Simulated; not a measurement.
# Structure: 1T-PtSe₂ 3 layers

1T-PtSe₂ 3 layers; a = 3.709 Å in the plane. This is the relaxed structure, by PBE with D3(BJ) dispersion.

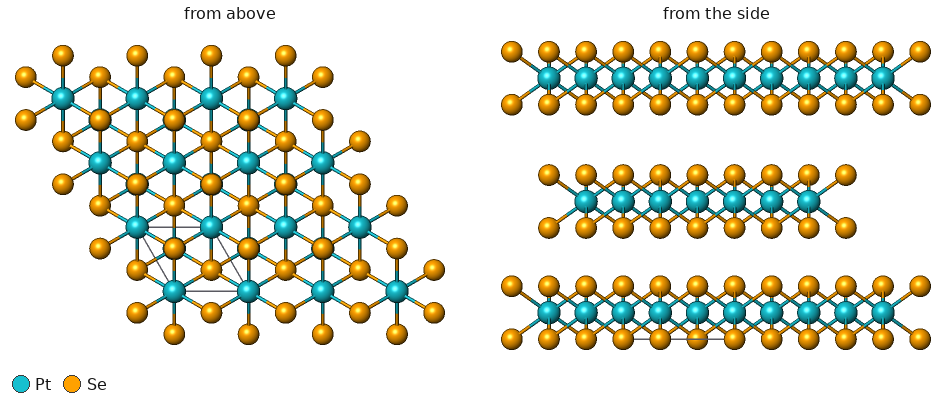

Three layers lie on one another. The gap between them, from the highest nuclei of one to the lowest of the next, measures 2.91 or 3.51 Å, and no bonds cross it. The closest atoms on its two sides are 3.62 Å apart. Around each Pt lie six Se, at the corners of an octahedron, 2.51–2.52 Å away. Seen from above, the upper and lower neighbours of Pt show at different places, turned by about 60°, which tells the octahedron from a prism.

Cost of the run (cell relaxation, PBE-D3(BJ), PtSe2, 9 atoms, k-mesh 12×12×1, cutoff 420 eV): 6.7 min of wall time on 4 threads of Arm Neoverse V1, shared host.
